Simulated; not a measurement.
# B2Pd: structure types compared, part 3 of 4

2 trial structures of B2Pd are relaxed, then compared.

DFT PBE, scalar-relativistic, plane waves, PAW. Earlier steps stand in the parts before.

## 4. Full relaxation (candidate A)

input.yaml reads:

```yaml
crystal:
  lattice:
    - [5.9971805062, 0.0, 0.0]
    - [-2.9985902531, 5.1937106695, 0.0]
    - [0.0, 0.0, 2.843311857]
  atoms:
    - { symbol: B, position: [0.2749718688, 0.0, 0.0] }
    - { symbol: B, position: [0.7250281312, 0.7250281312, 0.0] }
    - { symbol: B, position: [0.0, 0.2749718688, 0.0] }
    - { symbol: B, position: [0.6425980983, 0.0, 0.5] }
    - { symbol: B, position: [0.3574019017, 0.3574019017, 0.5] }
    - { symbol: B, position: [0.0, 0.6425980983, 0.5] }
    - { symbol: Pd, position: [0.3333333333, 0.6666666667, 0.0] }
    - { symbol: Pd, position: [0.6666666667, 0.3333333333, 0.0] }
    - { symbol: Pd, position: [0.0, 0.0, 0.5] }
basis:
  ecutwfc: 420
kpoints:
  mp_grid: { grid: [6, 6, 14] }
hamiltonian:
  xc: pbe
scf:
  occupations: { method: gaussian, width: 0.1 }
output:
  forces: true
  stress: true
  eigenvalues: true
relax:
  adjacent_minimum: "off"
  f_tol: 0.01
  max_steps: 80
  cell: { stress_tol: 0.05 }
```

On the command line:

```bash
$ dft run input.yaml --threads 1 --pin off --max-ram 2560MiB --backend cpu --events-out ev --progress --plain --runs-dir out
```

What it wrote:

```text
Warning: RAYON_NUM_THREADS=1 ignored (pool sized by the plan → 1); use --threads N
Engine: dft, aarch64-unknown-linux-gnu
Pseudopotentials: kind: paw
Pseudopotential: B, paw, valence charge 3, recommended cutoff 420 eV (normal), B.paw
Pseudopotential: Pd, paw, valence charge 18, recommended cutoff 420 eV (normal), Pd.paw
Functional definition: PBE
  parameter kappa = 0.804
  parameter beta = 0.06672455060314922
  exchange = pbe_x(kappa = kappa, mu = beta*pi^2/3)
  correlation = pbe_c(beta = beta)
Crystal: 9 atoms, lattice volume = 88.562 Å³
Basis set: ecut = 420 eV, 1719 PW (Γ), exchange–correlation on 90×90×40 points (8 copies of the dense FFT grid, shifted against one another)
Bands: 45, of which v1, the nominal top of the filled ones, is band 36 counted from 1 (35 counted from 0)
Symmetry: 12 space group operations
Space group: P-62m (ITA 189), of the structure as read, at distance tolerance 4.5e-5 Å
k-points: 56 of 504 (time reversal used)
Non-local potential: B, projectors of the file, l = 0: 2, l = 1: 2, l = 2: 1
Non-local potential: Pd, projectors of the file, l = 0: 2, l = 1: 2, l = 2: 2, l = 3: 1
PAW form: soft (Blöchl's): semilocal exchange-correlation on the pseudo side does not see the compensation charge
PAW one-centre angular grid: B, 110 points (default); XC on 64 Gauss nodes
PAW one-centre angular grid: Pd, 590 points (default); XC on 64 Gauss nodes
Initial density: superposition of atomic densities (neutral atoms: chi_scale 0, normalization atom), corrected by the library's trained network
Initial wavefunctions: pseudopotential atomic-orbital guess
Functional: x = pbe(κ = 0.804, μ = 0.2195149727645171), c = pbe(β = 0.06672455060314922)
SCF iter   1: F=—  HF=-21845.543307 eV  |F-HF|=—  |Δ(HF+E_count)|=         —  Δρ=1.19e-2  dr2=1.83e-1  ethr=1.77e-3  ⟨swp⟩=5.4  Hψ=9329  notcnv=0  defer=5
preconditioner: auto → Kerker (q_TF=auto, 2.636 Å⁻¹)  [metal: Δε(μ)=0.028 eV  Ē_g=8.264 eV  σ=0.100 eV  W_gap=0.16  n_scr=32 (ndim 8)  ℏωp=27.3 eV  f_vac=0.000  D(μ)=5.77/eV (n_scr^D=68)]
SCF iter   2: F=—  HF=-21845.526842 eV  |F-HF|=—  |Δ(HF+E_count)|=   1.65e-2  Δρ=5.86e-3  dr2=6.08e-2  ethr=2.55e-4  ⟨swp⟩=1.0  Hψ=2968  notcnv=0  defer=5
SCF iter   3: F=—  HF=-21845.517536 eV  |F-HF|=—  |Δ(HF+E_count)|=   9.31e-3  Δρ=1.29e-3  dr2=6.67e-3  ethr=8.45e-5  ⟨swp⟩=2.0  Hψ=2669  notcnv=0  defer=5
SCF iter   4: F=—  HF=-21845.516273 eV  |F-HF|=—  |Δ(HF+E_count)|=   1.26e-3  Δρ=4.45e-4  dr2=3.19e-4  ethr=9.27e-6  ⟨swp⟩=2.0  Hψ=2807  notcnv=0  defer=5
SCF iter   5: F=—  HF=-21845.516200 eV  |F-HF|=—  |Δ(HF+E_count)|=   7.32e-5  Δρ=1.22e-4  dr2=1.46e-5  ethr=4.43e-7  ⟨swp⟩=2.0  Hψ=3619  notcnv=0  defer=5
SCF iter   6: F=—  HF=-21845.516242 eV  |F-HF|=—  |Δ(HF+E_count)|=   4.28e-5  Δρ=4.11e-5  dr2=1.33e-6  ethr=2.02e-8  ⟨swp⟩=2.0  Hψ=3474  notcnv=0  defer=20
SCF iter   7: F=-21845.516242 eV  HF=-21845.516242 eV  |F-HF|=4.00e-10  |Δ(HF+E_count)|=   2.30e-7  Δρ=7.75e-6  dr2=3.40e-8  ethr=1.39e-10  ⟨swp⟩=7.2  Hψ=11076  notcnv=0
SCF 1 converged in 7 iterations: F = -21845.516242 eV  dr2 = 3.40e-8
relax step   1: F+E_penalty+E_count = -21845.51624211 eV  Δ(F+E_penalty+E_count) = +0.000e0 eV  max|allowed force component| = 5.838e-2 eV/Å  Δτ_max = 0.0000 Å  P = +0.125 GPa  Ω = 88.562 Å³  (7 SCF iters, dr2 threshold 1.00e-7 eV, accepted)
Crystal: 9 atoms, lattice volume = 88.628 Å³
Initial density: handed on by an earlier stage of this run
Initial wavefunctions: those handed on with the density
iter 1 solved again at ethr=1.03e-7 eV; its pass at ethr=3.10e-3 eV (dr2=7.42e-5 eV) is discarded
SCF iter   1: F=—  HF=-21845.516663 eV  |F-HF|=—  |Δ(HF+E_count)|=         —  Δρ=2.85e-4  dr2=4.66e-5  ethr=1.03e-7  ⟨swp⟩=2.7  Hψ=10632  notcnv=0
preconditioner: auto → Kerker (q_TF=auto, 2.635 Å⁻¹)  [metal: Δε(μ)=0.023 eV  Ē_g=8.262 eV  σ=0.100 eV  W_gap=0.13  n_scr=32 (ndim 8)  ℏωp=27.3 eV  f_vac=0.000  D(μ)=5.69/eV (n_scr^D=68)]
SCF iter   2: F=—  HF=-21845.516682 eV  |F-HF|=—  |Δ(HF+E_count)|=   1.85e-5  Δρ=1.51e-4  dr2=1.12e-5  ethr=6.47e-8  ⟨swp⟩=1.0  Hψ=2520  notcnv=0
SCF iter   3: F=—  HF=-21845.516680 eV  |F-HF|=—  |Δ(HF+E_count)|=   1.57e-6  Δρ=3.39e-5  dr2=8.96e-7  ethr=1.56e-8  ⟨swp⟩=2.0  Hψ=4359  notcnv=0
iter 4 did not close the SCF: its close was put off for the readings that it lacked (scf_convergence_deferred on its scf_iter line)
SCF iter   4: F=-21845.516680 eV  HF=-21845.516680 eV  |F-HF|=1.03e-8  |Δ(HF+E_count)|=   1.25e-7  Δρ=7.24e-6  dr2=3.90e-8  ethr=1.25e-9  ⟨swp⟩=2.6  Hψ=4172  notcnv=0
iter 5 did not close the SCF: its close was put off for the readings that it lacked (scf_convergence_deferred on its scf_iter line)
SCF iter   5: F=-21845.516680 eV  HF=-21845.516680 eV  |F-HF|=6.73e-10  |Δ(HF+E_count)|=   3.86e-9  Δρ=1.62e-6  dr2=2.34e-9  ethr=5.41e-11  ⟨swp⟩=2.6  Hψ=3840  notcnv=0
SCF iter   6: F=-21845.516680 eV  HF=-21845.516680 eV  |F-HF|=1.60e-10  |Δ(HF+E_count)|=  8.73e-11  Δρ=5.20e-7  dr2=2.44e-10  ethr=3.25e-12  ⟨swp⟩=1.1  Hψ=6766  notcnv=0
SCF 2 converged in 6 iterations: F = -21845.516680 eV  dr2 = 2.44e-10
relax step   2: F+E_penalty+E_count = -21845.51667985 eV  Δ(F+E_penalty+E_count) = -4.377e-4 eV  max|allowed force component| = 2.488e-2 eV/Å  Δτ_max = 0.0015 Å  P = -0.027 GPa  Ω = 88.628 Å³  energy of the carried Pulay correction = -7.655e-5 eV  (6 SCF iters, dr2 threshold 5.53e-7 eV, accepted)
Crystal: 9 atoms, lattice volume = 88.594 Å³
iter 1 solved again at ethr=6.78e-8 eV; its pass at ethr=3.10e-3 eV (dr2=4.88e-5 eV) is discarded
SCF iter   1: F=—  HF=-21845.516771 eV  |F-HF|=—  |Δ(HF+E_count)|=         —  Δρ=2.14e-4  dr2=5.05e-5  ethr=6.78e-8  ⟨swp⟩=2.6  Hψ=9935  notcnv=0
preconditioner: auto → Kerker (q_TF=auto, 2.636 Å⁻¹)  [metal: Δε(μ)=0.023 eV  Ē_g=8.263 eV  σ=0.100 eV  W_gap=0.13  n_scr=32 (ndim 8)  ℏωp=27.3 eV  f_vac=0.000  D(μ)=5.71/eV (n_scr^D=68)]
SCF iter   2: F=—  HF=-21845.516797 eV  |F-HF|=—  |Δ(HF+E_count)|=   2.61e-5  Δρ=9.94e-5  dr2=1.01e-5  ethr=6.78e-8  ⟨swp⟩=1.1  Hψ=2526  notcnv=0
SCF iter   3: F=—  HF=-21845.516798 eV  |F-HF|=—  |Δ(HF+E_count)|=   8.60e-7  Δρ=2.78e-5  dr2=9.72e-7  ethr=1.40e-8  ⟨swp⟩=1.1  Hψ=2549  notcnv=0
iter 4 did not close the SCF: its close was put off for the readings that it lacked (scf_convergence_deferred on its scf_iter line)
SCF iter   4: F=-21845.516797 eV  HF=-21845.516797 eV  |F-HF|=1.35e-8  |Δ(HF+E_count)|=   2.51e-7  Δρ=5.72e-6  dr2=2.74e-8  ethr=1.35e-9  ⟨swp⟩=2.6  Hψ=3628  notcnv=0
iter 5 did not close the SCF: its close was put off for the readings that it lacked (scf_convergence_deferred on its scf_iter line)
SCF iter   5: F=-21845.516797 eV  HF=-21845.516797 eV  |F-HF|=3.64e-10  |Δ(HF+E_count)|=   4.94e-9  Δρ=1.28e-6  dr2=1.01e-9  ethr=3.81e-11  ⟨swp⟩=2.2  Hψ=3901  notcnv=0
SCF iter   6: F=-21845.516797 eV  HF=-21845.516797 eV  |F-HF|=1.16e-10  |Δ(HF+E_count)|=  5.82e-11  Δρ=4.22e-7  dr2=1.65e-10  ethr=1.40e-12  ⟨swp⟩=1.2  Hψ=6805  notcnv=0
SCF 3 converged in 6 iterations: F = -21845.516797 eV  dr2 = 1.65e-10
relax step   3: F+E_penalty+E_count = -21845.51679742 eV  Δ(F+E_penalty+E_count) = -1.176e-4 eV  max|allowed force component| = 1.321e-3 eV/Å  Δτ_max = 0.0018 Å  P = +0.043 GPa  Ω = 88.594 Å³  energy of the carried Pulay correction = -3.639e-5 eV  (6 SCF iters, dr2 threshold 3.87e-8 eV, accepted)
Crystal: 9 atoms, lattice volume = 88.615 Å³
iter 1 solved again at ethr=1.77e-8 eV; its pass at ethr=3.10e-3 eV (dr2=1.28e-5 eV) is discarded
SCF iter   1: F=—  HF=-21845.516740 eV  |F-HF|=—  |Δ(HF+E_count)|=         —  Δρ=9.85e-5  dr2=1.34e-5  ethr=1.77e-8  ⟨swp⟩=2.1  Hψ=10471  notcnv=0
preconditioner: auto → Kerker (q_TF=auto, 2.635 Å⁻¹)  [metal: Δε(μ)=0.024 eV  Ē_g=8.262 eV  σ=0.100 eV  W_gap=0.13  n_scr=32 (ndim 8)  ℏωp=27.3 eV  f_vac=0.000  D(μ)=5.70/eV (n_scr^D=68)]
SCF iter   2: F=—  HF=-21845.516767 eV  |F-HF|=—  |Δ(HF+E_count)|=   2.63e-5  Δρ=4.30e-5  dr2=2.73e-6  ethr=1.77e-8  ⟨swp⟩=1.0  Hψ=2520  notcnv=0
SCF iter   3: F=—  HF=-21845.516775 eV  |F-HF|=—  |Δ(HF+E_count)|=   8.64e-6  Δρ=1.22e-5  dr2=2.60e-7  ethr=3.79e-9  ⟨swp⟩=1.1  Hψ=2524  notcnv=0
SCF iter   4: F=—  HF=-21845.516775 eV  |F-HF|=—  |Δ(HF+E_count)|=   6.08e-8  Δρ=2.79e-6  dr2=1.16e-8  ethr=3.61e-10  ⟨swp⟩=2.4  Hψ=3559  notcnv=0
iter 5 did not close the SCF: its close was put off for the readings that it lacked (scf_convergence_deferred on its scf_iter line)
SCF iter   5: F=-21845.516775 eV  HF=-21845.516775 eV  |F-HF|=4.15e-10  |Δ(HF+E_count)|=   2.42e-9  Δρ=7.23e-7  dr2=6.03e-10  ethr=1.61e-11  ⟨swp⟩=2.3  Hψ=3627  notcnv=0
SCF iter   6: F=-21845.516775 eV  HF=-21845.516775 eV  |F-HF|=2.04e-10  |Δ(HF+E_count)|=  1.46e-10  Δρ=3.53e-7  dr2=2.12e-10  ethr=1.00e-12  ⟨swp⟩=1.9  Hψ=7321  notcnv=0
SCF 4 converged in 6 iterations: F = -21845.516775 eV  dr2 = 2.12e-10
relax step   4: F+E_penalty+E_count = -21845.51677536 eV  Δ(F+E_penalty+E_count) = +2.205e-5 eV  max|allowed force component| = 2.844e-4 eV/Å  Δτ_max = 0.0002 Å  P = -0.011 GPa  Ω = 88.615 Å³  energy of the carried Pulay correction = -6.155e-5 eV  (6 SCF iters, dr2 threshold 6.48e-9 eV, accepted)
Initial wavefunctions: pseudopotential atomic-orbital guess (no wavefunctions were taken with the density)
iter 1 solved again at ethr=1.51e-8 eV; its pass at ethr=3.10e-3 eV (dr2=1.09e-5 eV) is discarded
SCF iter   1: F=—  HF=-21845.516809 eV  |F-HF|=—  |Δ(HF+E_count)|=         —  Δρ=5.82e-6  dr2=4.27e-9  ethr=1.51e-8  ⟨swp⟩=3.1  Hψ=15824  notcnv=0
SCF iter   2: F=—  HF=-21845.516847 eV  |F-HF|=—  |Δ(HF+E_count)|=   3.84e-5  Δρ=3.14e-6  dr2=1.16e-9  ethr=5.93e-12  ⟨swp⟩=2.4  Hψ=4598  notcnv=0
iter 3 did not close the SCF: its close was put off for the readings that it lacked (scf_convergence_deferred on its scf_iter line)
SCF iter   3: F=-21845.516847 eV  HF=-21845.516847 eV  |F-HF|=2.18e-11  |Δ(HF+E_count)|=   5.35e-9  Δρ=2.96e-7  dr2=2.35e-11  ethr=1.61e-12  ⟨swp⟩=2.0  Hψ=4320  notcnv=0
iter 4 did not close the SCF: its close was put off for the readings that it lacked (scf_convergence_deferred on its scf_iter line)
SCF iter   4: F=-21845.516847 eV  HF=-21845.516847 eV  |F-HF|=3.64e-12  |Δ(HF+E_count)|=  2.91e-11  Δρ=1.00e-7  dr2=3.48e-12  ethr=1.00e-12  ⟨swp⟩=1.0  Hψ=2520  notcnv=0
iter 5 did not close the SCF: its close was put off for the readings that it lacked (scf_convergence_deferred on its scf_iter line)
SCF iter   5: F=-21845.516847 eV  HF=-21845.516847 eV  |F-HF|=3.64e-12  |Δ(HF+E_count)|=  7.28e-12  Δρ=4.52e-8  dr2=1.50e-12  ethr=1.00e-12  ⟨swp⟩=1.0  Hψ=2520  notcnv=0
iter 6 did not close the SCF: its close was put off for the readings that it lacked (scf_convergence_deferred on its scf_iter line)
SCF iter   6: F=-21845.516847 eV  HF=-21845.516847 eV  |F-HF|=7.28e-12  |Δ(HF+E_count)|=  3.64e-12  Δρ=1.14e-8  dr2=1.58e-13  ethr=1.00e-12  ⟨swp⟩=1.0  Hψ=2520  notcnv=0
SCF iter   7: F=-21845.516847 eV  HF=-21845.516847 eV  |F-HF|=3.64e-12  |Δ(HF+E_count)|=  3.64e-12  Δρ=3.13e-9  dr2=1.77e-14  ethr=1.00e-12  ⟨swp⟩=1.0  Hψ=5264  notcnv=0
SCF 5 converged in 7 iterations: F = -21845.516847 eV  dr2 = 1.77e-14
relax step   5: F+E_penalty+E_count = -21845.51684717 eV  Δ(F+E_penalty+E_count) = -7.180e-5 eV  max|allowed force component| = 3.287e-4 eV/Å  Δτ_max = 0.0000 Å  P = -0.011 GPa  Ω = 88.615 Å³  stress off target by 1.39e-2 GPa  SCF on the basis re-selected at this cell (its energy is not comparable with the rows above)  (7 SCF iters)
basis re-selected at this cell: Δ(F+E_penalty+E_count) = -7.180e-5 eV, ΔP = -0.000 GPa vs the last step (what re-selecting the basis moved, of the pressure what is left beyond the Pulay correction that the steps carried, after the strain that the cell walked since its last selection, with what the two solves' SCF thresholds leave and, on support functions, any second-order correction that the steps lacked; it is no measure of the basis error at this ecutwfc). This SCF's stress stands 1.39e-2 GPa from its target on what of the cell is left free (relax.cell.stress_tol is 5.00e-2 GPa) and its largest allowed force component is 3.29e-4 eV/Å (relax.f_tol is 1.00e-2 eV/Å): within both
SCF converged after 7 iterations
Free energy (F): -21845.516847 eV
Harris-Foulkes:  -21845.516847 eV  (|F-HF|=3.64e-12)
Internal energy: -21845.488333 eV  (E = F + TS)
E sigma→0 (E₀):  -21845.502590 eV
Entropy (-TS):   -0.028514 eV (-3.168 meV/atom)
Fermi energy:    16.078832 eV
--- Per-component energies (eV) ---
  E_band       = -572.459281
  E_kinetic    = 1800.172717
  E_local      = -7015.755963  (includes V_loc(G=0)·N_el)
  E_nonlocal   = 712.335554
  E_hartree    = 2891.970264
  E_xc         = -694.379865
  E_vxc        = -858.791105  (∫ρ·V_xc dr)
  E_paw        = -11714.878375  (= ΣΔE_a)
  E_vpaw       = -994.361554  (= ΣTr[D̂ρ^β])
  E_aug_tail   = 0.000544  (compensation charges beyond the density's cutoff)
  E_ewald      = -7824.953209
  E_smearing   = -0.028514  (= −TS)
  E_closure    = 0.000000  (closes the sum)
  Σ components = -21845.516847   (vs F -21845.516847, Δ=0.00e0)
--- Forces (eV/Å), atoms counted from 1 ---
  atom   1  B     -0.00032867     0.00000000    -0.00000000
  atom   2  B      0.00016433     0.00028463    -0.00000000
  atom   3  B      0.00016433    -0.00028463    -0.00000000
  atom   4  B     -0.00024546     0.00000000     0.00000000
  atom   5  B      0.00012273     0.00021258    -0.00000000
  atom   6  B      0.00012273    -0.00021258     0.00000000
  atom   7  Pd    -0.00000000     0.00000000    -0.00000000
  atom   8  Pd     0.00000000    -0.00000000     0.00000000
  atom   9  Pd    -0.00000000    -0.00000000     0.00000000
  max |Σ_I F_I| component: 1.32e-16 eV/Å
--- Stress (GPa, compression-positive) ---
       -0.009697       0.000000       0.000000
       -0.000000      -0.009697      -0.000000
        0.000000      -0.000000      -0.013942
  P = ⅓ Tr σ = -0.0111 GPa (-0.111 kbar)
--- Band table (eV; the first three rows and the last of 56) ---
  k-point 0: bands = ["-70.9769", "-70.2897", "-70.2887", "-36.7140", "-36.7140", "-36.6073", "-36.0445", "-36.0445", "-36.0322", "-36.0322", "-35.8396", "-35.8378", "2.7339", "6.4453", "6.4453", "6.9782", "6.9782", "7.7028", "9.1981", "9.2606", "9.2606", "9.8710", "10.4725", "10.7807", "10.7807", "11.0130", "11.8646", "11.8646", "11.9759", "11.9759", "12.2520", "12.2520", "12.4036", "12.4036", "16.2059", "16.7183", "17.7881", "17.7881", "19.4850", "19.4850", "20.6597", "20.6597", "20.8654", "20.8654", "21.2124"]
  k-point 1: bands = ["-70.9763", "-70.2892", "-70.2882", "-36.7132", "-36.7132", "-36.6152", "-36.0437", "-36.0437", "-36.0315", "-36.0315", "-35.8470", "-35.8452", "2.8217", "6.4782", "6.4782", "7.0143", "7.0143", "7.8262", "9.2958", "9.2958", "9.3306", "9.9608", "10.4512", "10.6638", "10.6638", "11.0574", "11.6377", "11.6377", "12.0250", "12.0250", "12.1488", "12.1488", "12.6022", "12.6022", "15.8994", "16.7888", "17.9383", "17.9383", "19.3661", "19.3661", "20.1557", "20.1557", "20.5696", "20.5696", "21.4916"]
  k-point 2: bands = ["-70.9746", "-70.2876", "-70.2867", "-36.7110", "-36.7110", "-36.6374", "-36.0417", "-36.0417", "-36.0295", "-36.0295", "-35.8676", "-35.8657", "3.0818", "6.5714", "6.5714", "7.1186", "7.1186", "8.1813", "9.3973", "9.3973", "9.7208", "10.2113", "10.3701", "10.3770", "10.3770", "11.1848", "11.3199", "11.3199", "11.7183", "11.7183", "12.2880", "12.2880", "12.8428", "12.8428", "15.2197", "16.9497", "18.2224", "18.2224", "18.8106", "18.8106", "19.6201", "19.6201", "20.1735", "20.1735", "21.4373"]
  k-point 55: bands = ["-70.9651", "-70.2781", "-70.2781", "-36.7661", "-36.6977", "-36.6977", "-36.0307", "-36.0239", "-36.0239", "-36.0171", "-35.9862", "-35.9862", "6.7440", "6.7992", "6.7992", "7.7430", "7.9425", "7.9425", "9.1273", "9.1273", "9.2661", "9.2661", "10.0100", "10.2457", "10.2540", "11.2395", "11.2395", "11.3459", "11.8162", "11.8162", "13.9671", "14.1176", "14.1176", "14.4720", "14.6884", "14.6884", "15.8411", "15.8411", "16.3674", "18.3113", "19.3041", "19.3041", "19.4201", "20.1348", "20.2386"]
--- Relaxed structure (4 steps of the walk, 4 accepted, 1 SCFs on fresh bases) ---
  F+E_penalty+E_count = -21845.51684717 eV   max|allowed force component| = 3.287e-4 eV/Å   (the final SCF, on the basis selected at the relaxed cell)
  cell:  # Å, volume = 88.6154 Å³
    - [5.993347116767135, 3.055481630280963e-33, -4.102766853380798e-34]
    - [-2.9966735583835673, 5.190390856818559, 1.1914321593376965e-19]
    - [-1.945154998854564e-34, 6.522529653732886e-20, 2.8486542814495976]
  atoms:
    - { symbol: B, position: [0.275550559816044, 5.218822540778218e-21, 3.3054348468602914e-35] }
    - { symbol: B, position: [0.7244494401839561, 0.7244494401839561, -1.955955526597948e-20] }
    - { symbol: B, position: [-1.9531110201523677e-40, 0.275550559816044, 1.9559555265979455e-20] }
    - { symbol: B, position: [0.6422978922410127, 5.2188225407783e-21, 0.5] }
    - { symbol: B, position: [0.35770210775898725, 0.3577021077589873, 0.5] }
    - { symbol: B, position: [5.550800959422429e-17, 0.6422978922410129, 0.5] }
    - { symbol: Pd, position: [0.33333333333333337, 0.6666666666666669, -1.504632769052528e-34] }
    - { symbol: Pd, position: [0.6666666666666667, 0.33333333333333337, 9.62964972193618e-35] }
    - { symbol: Pd, position: [9.388860617624768e-21, 5.218822540778435e-21, 0.5] }
```

Run time: 1.8 min. Hardware: 1 thread of Arm Neoverse V2, shared host; peak memory 0.43 GiB.

Relaxation path:

```csv
step,E - E(step 1) (eV/cell),largest force component (eV/Å),pressure (GPa),volume (Å³)
1,0.0000,0.0584,0.13,88.56
2,-0.0004,0.0249,-0.03,88.63
3,-0.0006,0.0013,0.04,88.59
4,-0.0005,0.0003,-0.01,88.62
5,-0.0006,0.0003,-0.01,88.62
```

Step 1 is the start. Step 5 repeats the geometry before it on a plane-wave basis chosen anew for that cell, so its energy need not be comparable with the rows above.

|  | before | after | change |
| --- | --- | --- | --- |
| a (Å) | 5.997 | 5.993 | -0.1 % |
| b (Å) | 5.997 | 5.993 | -0.1 % |
| c (Å) | 2.843 | 2.849 | +0.2 % |
| volume (Å³/atom) | 9.84 | 9.85 | +0.1 % |
| shortest distance (Å) | 2.143 | 2.144 | 0.0 % |
| space group (0.01 Å) | P-62m | P-62m | same |

The run keeps the 12 symmetry operations of the start, so it could not have lowered the symmetry.

## 5. Candidate B: fluorite type (Fm-3m, No. 225)

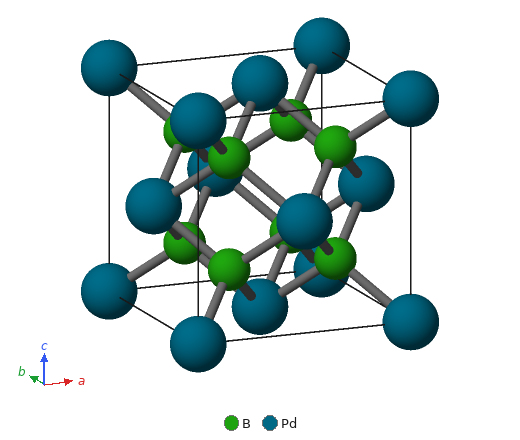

The start of candidate B, seen slightly off an axis (boron green, palladium blue); 1×1×1 cells, with atoms on the faces drawn twice.

```cif
data_structure
_symmetry_space_group_name_H-M 'Fm-3m'
_symmetry_Int_Tables_number 225
_cell_length_a 4.7400
_cell_length_b 4.7400
_cell_length_c 4.7400
_cell_angle_alpha 90.000
_cell_angle_beta 90.000
_cell_angle_gamma 90.000
_cell_volume 106.50
loop_
_atom_site_label
_atom_site_type_symbol
_atom_site_symmetry_multiplicity
_atom_site_Wyckoff_symbol
_atom_site_fract_x
_atom_site_fract_y
_atom_site_fract_z
_atom_site_occupancy
B1 B 8 c 0.25000 0.75000 0.75000 1
Pd1 Pd 4 a 0.00000 0.00000 0.00000 1
```

## 6. Quick check of gap, pressure and forces (candidate B)

input.yaml reads:

```yaml
crystal:
  lattice:
    - [0.0, 2.3699973331, 2.3699973331]
    - [2.3699973331, 0.0, 2.3699973331]
    - [2.3699973331, 2.3699973331, 0.0]
  atoms:
    - { symbol: B, position: [0.25, 0.25, 0.25] }
    - { symbol: B, position: [0.75, 0.75, 0.75] }
    - { symbol: Pd, position: [0.0, 0.0, 0.0] }
basis:
  ecutwfc: 420
kpoints:
  mp_grid: { grid: [6, 6, 6] }
hamiltonian:
  xc: pbe
scf:
  occupations: { method: gaussian, width: 0.1 }
  lower_state_search: "off"
output:
  forces: true
  stress: true
  eigenvalues: true
```

On the command line:

```bash
$ dft run input.yaml --threads 1 --pin off --max-ram 2560MiB --backend cpu --events-out ev --progress --plain --runs-dir out
```

What it wrote, cut to the lines that bear on the results:

```text
[...]
SCF converged after 6 iterations
Free energy (F): -7281.402620 eV
[...]
E sigma→0 (E₀):  -7281.398892 eV
Entropy (-TS):   -0.007456 eV (-2.485 meV/atom)
Fermi energy:    17.728832 eV
[...]
--- Forces (eV/Å), atoms counted from 1 ---
  atom   1  B     -0.00000000     0.00000000    -0.00000000
  atom   2  B     -0.00000000     0.00000000     0.00000000
  atom   3  Pd    -0.00000000     0.00000000    -0.00000000
[...]
--- Stress (GPa, compression-positive) ---
       57.360774      -0.000000       0.000000
        0.000000      57.360774       0.000000
        0.000000      -0.000000      57.360774
  P = ⅓ Tr σ = 57.3608 GPa (573.608 kbar)
--- Band table (eV; the first three rows and the last of 16) ---
  k-point 0: bands = ["-69.0369", "-34.7855", "-34.7855", "-34.7855", "4.0813", "9.5392", "9.5392", "9.5392", "12.8100", "12.8100", "19.4772", "22.6992", "22.6992", "22.6992", "23.8690", "23.8690"]
[...]
```

It took 0.64 s on 1 thread of Arm Neoverse V2, shared host; peak memory 0.26 GiB.

The probe gives pressure 57.4 GPa, largest force 0.00 eV/Å, gap on this mesh none (metal). With stress or forces this large, a rough relaxation on a coarse mesh goes ahead of the careful one.

[end of part 3 of 4]
